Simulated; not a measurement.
**Single-point calculation, with input and output: Hf3Be**

Hf3Be (P6₃/mmc, 8 atoms in the cell), computed with DFT, PBE, plane waves, norm-conserving potentials, no spin polarisation.

The structure was made by swapping elements on the sites of another compound; it need not be a known phase. Figures and captions count atoms from 1; the log counts them from 0 in places.

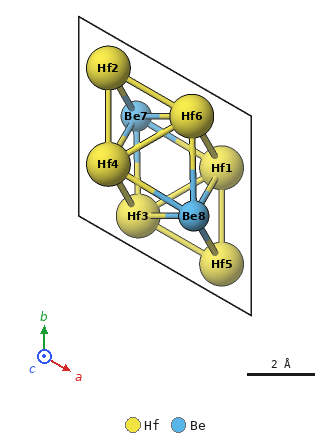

The structure as given in the input (ball-and-stick view of the cell of the calculation, along the c axis; atoms are numbered from 1 in the order of the input). Near neighbours in the crystal (not all of them lie inside the picture): Hf has 4 Be at 2.96 to 3.00 Å and 8 Hf at 2.90 to 3.10 Å; Be has 12 Hf at 2.96 to 3.00 Å.

**Summary**

```tsv
quantity	value
outcome	converged
space group (tolerance 0.01 Å)	P6₃/mmc (194)
electrons treated	164
free energy	−42355.0736 eV
Fermi energy	17.579 eV
gap on the k-point mesh	none (metallic)
pressure	−66.95 GPa
largest force (length of the vector)	1.268 eV/Å
hardware	1 thread of Arm Neoverse V2, 112 GiB of memory available, shared host
wall time	63 s
peak memory	0.53 GiB
```

Settings chosen away from the usual ones: hamiltonian.pseudopotentials set to {"kind": "nc"}. These settings are looser than, or depart from, a standard set-up, so the numbers are not reference values for this system. Warnings of the run: the cutoff is below the recommended one. Spin–orbit coupling is left out, which matters for Hf.

**Input**
```yaml
crystal:
  lattice:
    - [6.0024590468, 0.0, 0.0]
    - [-3.0012295234, 5.1982820197, 0.0]
    - [0.0, 0.0, 4.8744423423]
  atoms:
    - { symbol: Hf, position: [0.827591551, 0.655183102, 0.25] }
    - { symbol: Hf, position: [0.172408449, 0.827591551, 0.75] }
    - { symbol: Hf, position: [0.344816898, 0.172408449, 0.25] }
    - { symbol: Hf, position: [0.172408449, 0.344816898, 0.75] }
    - { symbol: Hf, position: [0.827591551, 0.172408449, 0.25] }
    - { symbol: Hf, position: [0.655183102, 0.827591551, 0.75] }
    - { symbol: Be, position: [0.3333333333, 0.6666666667, 0.25] }
    - { symbol: Be, position: [0.6666666667, 0.3333333333, 0.75] }
basis:
  ecutwfc: 420
kpoints:
  mp_grid: { grid: [6, 6, 8] }
hamiltonian:
  xc: pbe
  pseudopotentials: { kind: nc }
scf:
  occupations: { method: gaussian, width: 0.1 }
output:
  forces: true
  eigenvalues: true
  stress: true
```

Launched with:
```bash
dft run input.yaml --threads 1 --pin off --max-ram 2560MiB --backend cpu --events-out ev --progress --plain --runs-dir out
```

**What the program printed**
```
Warning: basis.ecutwfc = 420 eV is below the records' recommended 1800 eV, and the density's cutoff is lower with it unless basis.ecutrho_ratio is high enough to keep the records' density cutoff: compare with a run at a higher cutoff
Engine: dft, aarch64-unknown-linux-gnu
Pseudopotentials: kind: nc
Pseudopotential: Hf, nc, valence charge 26, recommended cutoff 1143 eV (normal), Hf.nc.paw
Pseudopotential: Be, nc, valence charge 4, recommended cutoff 1800 eV (normal), Be.nc.paw
Functional definition: PBE
  parameter kappa = 0.804
  parameter beta = 0.06672455060314922
  exchange = pbe_x(kappa = kappa, mu = beta*pi^2/3)
  correlation = pbe_c(beta = beta)
Crystal: 8 atoms, lattice volume = 152.095 Å³
Basis set: ecut = 420 eV, 2939 PW (Γ), exchange–correlation on 90×90×72 points (8 copies of the dense FFT grid, shifted against one another)
Bands: 99, of which v1, the nominal top of the filled ones, is band 82 counted from 1 (81 counted from 0)
Symmetry: 24 space group operations
Space group: P63/mmc (ITA 194), of the structure as read, at distance tolerance 5.3e-5 Å
k-points: 35 of 288
Non-local potential: Hf, projectors of the file, l = 0: 2, l = 1: 2, l = 2: 2, l = 3: 2
Non-local potential: Be, projectors of the file, l = 0: 2, l = 1: 2
Initial density: superposition of atomic densities (chi_scale 0.1, normalization cell, long waves kept (reshape's long-wave potential 0.00 eV rms))
Initial wavefunctions: pseudopotential atomic-orbital guess
Functional: x = pbe(κ = 0.804, μ = 0.2195149727645171), c = pbe(β = 0.06672455060314922)
SCF iter   1: F=—  HF=-42871.332972 eV  |F-HF|=—  |Δ(HF+E_count)|=         —  Δρ=1.61e0  dr2=2.16e3  ethr=3.10e-3  ⟨swp⟩=11.2  Hψ=20027  notcnv=0
preconditioner: auto → Kerker (q_TF=auto, 2.763 Å⁻¹)  [metal: Δε(μ)=0.001 eV  Ē_g=12.083 eV  σ=0.100 eV  W_gap=0.01  n_scr=58 (ndim 8)  ℏωp=36.6 eV  f_vac=0.000  D(μ)=34.73/eV (n_scr^D=668)]
SCF iter   2: F=—  HF=-42401.616205 eV  |F-HF|=—  |Δ(HF+E_count)|=    4.70e2  Δρ=6.43e-1  dr2=1.38e2  ethr=3.10e-3  ⟨swp⟩=6.7  Hψ=13280  notcnv=0  defer=104
SCF iter   3: F=—  HF=-42369.274853 eV  |F-HF|=—  |Δ(HF+E_count)|=    3.23e1  Δρ=3.25e-1  dr2=3.95e1  ethr=3.10e-3  ⟨swp⟩=3.4  Hψ=7324  notcnv=0  defer=280
SCF iter   4: F=—  HF=-42359.690790 eV  |F-HF|=—  |Δ(HF+E_count)|=    9.58e0  Δρ=1.78e-1  dr2=3.99e1  ethr=3.10e-3  ⟨swp⟩=3.9  Hψ=8081  notcnv=0  defer=325
SCF iter   5: F=—  HF=-42355.325800 eV  |F-HF|=—  |Δ(HF+E_count)|=    4.36e0  Δρ=1.21e-2  dr2=1.16e-1  ethr=3.10e-3  ⟨swp⟩=2.9  Hψ=6819  notcnv=0  defer=329
SCF iter   6: F=—  HF=-42355.293225 eV  |F-HF|=—  |Δ(HF+E_count)|=   3.26e-2  Δρ=4.27e-3  dr2=1.78e-2  ethr=7.10e-5  ⟨swp⟩=2.5  Hψ=5753  notcnv=0  defer=317
SCF iter   7: F=—  HF=-42355.289339 eV  |F-HF|=—  |Δ(HF+E_count)|=   3.89e-3  Δρ=1.21e-3  dr2=2.21e-3  ethr=1.09e-5  ⟨swp⟩=2.6  Hψ=5172  notcnv=0  defer=317
SCF iter   8: F=—  HF=-42355.288970 eV  |F-HF|=—  |Δ(HF+E_count)|=   3.69e-4  Δρ=3.06e-4  dr2=1.42e-4  ethr=1.35e-6  ⟨swp⟩=2.1  Hψ=4763  notcnv=0  defer=317
SCF iter   9: F=—  HF=-42355.288925 eV  |F-HF|=—  |Δ(HF+E_count)|=   4.53e-5  Δρ=5.31e-5  dr2=3.82e-6  ethr=8.65e-8  ⟨swp⟩=2.1  Hψ=4796  notcnv=0  defer=317
SCF iter  10: F=—  HF=-42355.073812 eV  |F-HF|=—  |Δ(HF+E_count)|=   2.15e-1  Δρ=2.38e-3  dr2=1.32e-3  ethr=2.33e-9  ⟨swp⟩=5.2  Hψ=12012  notcnv=0  defer=317
SCF iter  11: F=—  HF=-42355.073809 eV  |F-HF|=—  |Δ(HF+E_count)|=   3.06e-6  Δρ=2.37e-3  dr2=1.29e-3  ethr=2.33e-9  ⟨swp⟩=1.0  Hψ=3155  notcnv=0  defer=317
SCF iter  12: F=—  HF=-42355.073754 eV  |F-HF|=—  |Δ(HF+E_count)|=   5.47e-5  Δρ=2.05e-3  dr2=9.67e-4  ethr=2.33e-9  ⟨swp⟩=2.5  Hψ=6198  notcnv=0  defer=317
SCF iter  13: F=—  HF=-42355.073683 eV  |F-HF|=—  |Δ(HF+E_count)|=   7.05e-5  Δρ=1.52e-3  dr2=5.30e-4  ethr=2.33e-9  ⟨swp⟩=2.9  Hψ=6706  notcnv=0  defer=317
SCF iter  14: F=—  HF=-42355.073600 eV  |F-HF|=—  |Δ(HF+E_count)|=   8.36e-5  Δρ=2.91e-4  dr2=2.07e-5  ethr=2.33e-9  ⟨swp⟩=3.4  Hψ=7968  notcnv=0  defer=317
SCF iter  15: F=—  HF=-42355.073603 eV  |F-HF|=—  |Δ(HF+E_count)|=   2.96e-6  Δρ=4.07e-4  dr2=3.81e-5  ethr=2.33e-9  ⟨swp⟩=2.5  Hψ=5131  notcnv=0  defer=317
SCF iter  16: F=—  HF=-42355.073608 eV  |F-HF|=—  |Δ(HF+E_count)|=   5.79e-6  Δρ=5.67e-4  dr2=7.32e-5  ethr=2.33e-9  ⟨swp⟩=3.1  Hψ=7917  notcnv=0  defer=317
SCF iter  17: F=—  HF=-42355.073596 eV  |F-HF|=—  |Δ(HF+E_count)|=   1.20e-5  Δρ=5.73e-5  dr2=7.92e-7  ethr=2.33e-9  ⟨swp⟩=3.1  Hψ=7205  notcnv=0  defer=317
SCF iter  18: F=—  HF=-42355.073596 eV  |F-HF|=—  |Δ(HF+E_count)|=   1.11e-7  Δρ=2.10e-5  dr2=1.14e-7  ethr=4.83e-10  ⟨swp⟩=1.2  Hψ=3176  notcnv=0  defer=317
SCF iter  19: F=-42355.073596 eV  HF=-42355.073596 eV  |F-HF|=1.83e-9  |Δ(HF+E_count)|=   1.72e-8  Δρ=3.51e-6  dr2=3.88e-9  ethr=6.10e-11  ⟨swp⟩=11.9  Hψ=15612  notcnv=0
SCF 1 converged in 19 iterations: F = -42355.073596 eV  dr2 = 3.88e-9
```

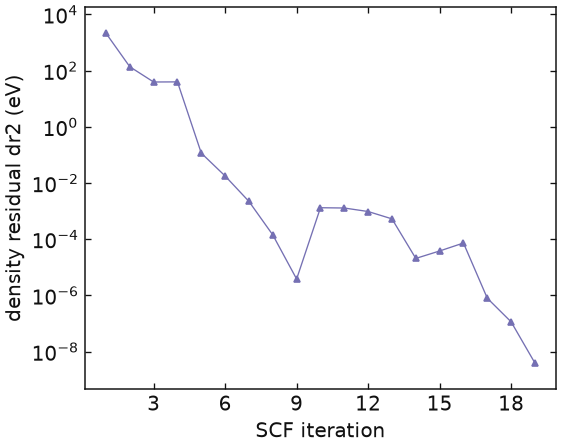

Convergence of the self-consistent field: density residual dr2 against the SCF iteration. The residual comes down, with one marked jump up, by a factor of about 300, at step 10.

```
SCF converged after 19 iterations
Free energy (F): -42355.073596 eV
Harris-Foulkes:  -42355.073596 eV  (|F-HF|=1.83e-9)
Internal energy: -42355.009871 eV  (E = F + TS)
E sigma→0 (E₀):  -42355.041734 eV
Entropy (-TS):   -0.063725 eV (-7.966 meV/atom)
Fermi energy:    17.578504 eV
--- Per-component energies (eV) ---
  E_band       = -132.090562
  E_kinetic    = 18012.482988
  E_local      = -32590.528538  (includes V_loc(G=0)·N_el)
  E_nonlocal   = -3921.541273
  E_hartree    = 11261.061211
  E_xc         = -6039.000086
  E_vxc        = -4154.623389  (∫ρ·V_xc dr)
  E_ewald      = -29077.484174
  E_smearing   = -0.063725  (= −TS)
  E_closure    = -0.000000  (closes the sum)
  Σ components = -42355.073596   (vs F -42355.073596, Δ=0.00e0)
--- Forces (eV/Å), atoms counted from 1 ---
  atom   1  Hf     0.00000000     1.26825605     0.00000000
  atom   2  Hf    -1.09834196     0.63412803     0.00000000
  atom   3  Hf    -1.09834196    -0.63412803     0.00000000
  atom   4  Hf    -0.00000000    -1.26825605     0.00000000
  atom   5  Hf     1.09834196    -0.63412803     0.00000000
  atom   6  Hf     1.09834196     0.63412803     0.00000000
  atom   7  Be    -0.00000000     0.00000000     0.00000000
  atom   8  Be     0.00000000    -0.00000000     0.00000000
  max |Σ_I F_I| component: 8.87e-16 eV/Å
--- Stress (GPa, compression-positive) ---
      -64.474058       0.000000       0.000000
        0.000000     -64.474058       0.000000
        0.000000       0.000000     -71.904646
  P = ⅓ Tr σ = -66.9509 GPa (-669.509 kbar)
--- Band table (eV; the first three rows and the last of 35) ---
  k-point 0: bands = ["-70.9907", "-70.8948", "-58.3528", "-58.3528", "-58.3483", "-58.3483", "-58.3272", "-58.3204", "-22.5801", "-22.5462", "-22.4888", "-22.4647", "-22.4647", "-22.4405", "-22.4405", "-22.4315", "-22.4315", "-22.3465", "-22.2786", "-22.2786", "-22.2367", "-22.2098", "-22.1595", "-22.1595", "-22.1573", "-22.1573", "11.9742", "12.9375", "13.3629", "13.4372", "13.5092", "13.5299", "13.5299", "13.6191", "13.7705", "13.7705", "13.8170", "13.8170", "13.9802", "13.9802", "14.0797", "14.0797", "14.1296", "14.1296", "14.2677", "14.2677", "14.3265", "14.5603", "14.5827", "14.6392", "14.6392", "14.8499", "14.8499", "14.9681", "15.1764", "15.1764", "15.2638", "15.2638", "15.3398", "15.4003", "15.6771", "15.6903", "15.7725", "15.7725", "15.9571", "16.2088", "16.2118", "16.2118", "16.4157", "16.4157", "16.4486", "16.4486", "16.7475", "16.7894", "16.7894", "16.9097", "16.9097", "17.0582", "17.0582", "17.1192", "17.6989", "18.1430", "18.2414", "18.2414", "18.2746", "18.4932", "18.5435", "18.5435", "18.7199", "19.8290", "19.8290", "20.0126", "20.0126", "20.5604", "20.5605", "20.6177", "20.6619", "20.6619", "21.9130"]
  k-point 1: bands = ["-71.1596", "-70.8409", "-58.3865", "-58.3596", "-58.3555", "-58.3555", "-58.3235", "-58.3235", "-22.5790", "-22.5688", "-22.4910", "-22.4910", "-22.4795", "-22.4448", "-22.4448", "-22.3956", "-22.3956", "-22.3307", "-22.2761", "-22.2761", "-22.2601", "-22.2165", "-22.1664", "-22.1664", "-22.1598", "-22.1598", "12.0949", "12.7430", "13.2856", "13.3531", "13.4042", "13.4042", "13.4312", "13.4312", "13.7334", "13.7995", "13.7995", "13.8106", "13.8106", "13.9364", "14.0475", "14.0492", "14.0492", "14.3079", "14.3217", "14.3217", "14.3490", "14.5008", "14.5008", "14.5794", "14.7494", "14.7494", "14.9540", "14.9540", "14.9818", "15.3255", "15.3255", "15.5087", "15.5632", "15.5906", "15.6642", "15.6642", "15.7951", "15.7951", "15.8544", "16.0226", "16.0226", "16.0320", "16.0803", "16.0803", "16.2059", "16.2059", "16.3248", "16.3248", "16.3642", "16.9002", "16.9002", "16.9720", "16.9720", "17.1664", "17.5939", "17.9369", "18.2820", "18.4057", "18.5054", "18.5054", "18.5165", "18.5165", "18.6933", "19.8305", "19.8305", "19.9183", "19.9183", "20.3716", "20.5032", "20.5032", "20.6253", "20.6253", "21.6621"]
  k-point 2: bands = ["-71.5050", "-71.0251", "-58.4179", "-58.4179", "-58.3796", "-58.3688", "-58.3688", "-58.3229", "-22.5833", "-22.5656", "-22.5277", "-22.5277", "-22.4828", "-22.4828", "-22.4632", "-22.3580", "-22.3580", "-22.3282", "-22.2885", "-22.2885", "-22.2781", "-22.2381", "-22.1676", "-22.1676", "-22.1589", "-22.1589", "12.0094", "12.3989", "12.4355", "12.7820", "12.7820", "12.8240", "12.8240", "12.8314", "13.2918", "13.2918", "13.4511", "13.4540", "13.4540", "13.4731", "13.4731", "13.4930", "13.7402", "13.7402", "13.8009", "13.8009", "13.8941", "13.9162", "14.4363", "14.5639", "14.5639", "14.5862", "14.6871", "14.6871", "14.9060", "14.9060", "15.0135", "15.0635", "15.1747", "15.1747", "15.2065", "15.2065", "15.2236", "15.2644", "15.3309", "15.5176", "15.6738", "15.6738", "15.8564", "15.8564", "16.3334", "16.3334", "16.3669", "16.5576", "16.5576", "16.7551", "16.7551", "17.1011", "17.1116", "17.1116", "17.1305", "17.8542", "17.9016", "18.4686", "18.4686", "18.5890", "19.0256", "19.0256", "19.3052", "19.7355", "19.7355", "19.7743", "19.7820", "19.7820", "20.4591", "20.4591", "20.4714", "20.4714", "21.1092"]
  k-point 34: bands = ["-71.4366", "-71.4366", "-58.4160", "-58.4160", "-58.4087", "-58.4087", "-58.3769", "-58.3769", "-22.5209", "-22.5209", "-22.4874", "-22.4874", "-22.4478", "-22.4478", "-22.3981", "-22.3981", "-22.3868", "-22.3868", "-22.3123", "-22.3123", "-22.2537", "-22.2537", "-22.2488", "-22.2488", "-22.1982", "-22.1982", "12.1287", "12.1287", "12.4665", "12.4665", "12.7454", "12.7454", "13.0124", "13.0124", "13.1459", "13.1459", "13.3756", "13.3756", "13.4521", "13.4521", "13.4637", "13.4637", "13.7419", "13.7419", "13.8736", "13.8736", "13.9516", "13.9516", "14.1244", "14.1244", "14.2164", "14.2164", "14.2177", "14.2177", "14.3909", "14.3909", "14.5284", "14.5284", "14.8897", "14.8897", "14.9632", "14.9632", "14.9939", "14.9939", "15.2009", "15.2009", "15.5408", "15.5408", "15.7111", "15.7111", "15.7621", "15.7621", "15.9098", "15.9098", "16.6073", "16.6073", "16.9067", "16.9067", "17.1721", "17.1721", "17.3194", "17.3194", "17.5223", "17.5223", "18.3071", "18.3071", "18.7945", "18.7945", "18.8781", "18.8781", "19.3214", "19.3214", "19.4377", "19.4378", "20.4407", "20.4407", "20.5593", "20.5593", "20.9594"]
```
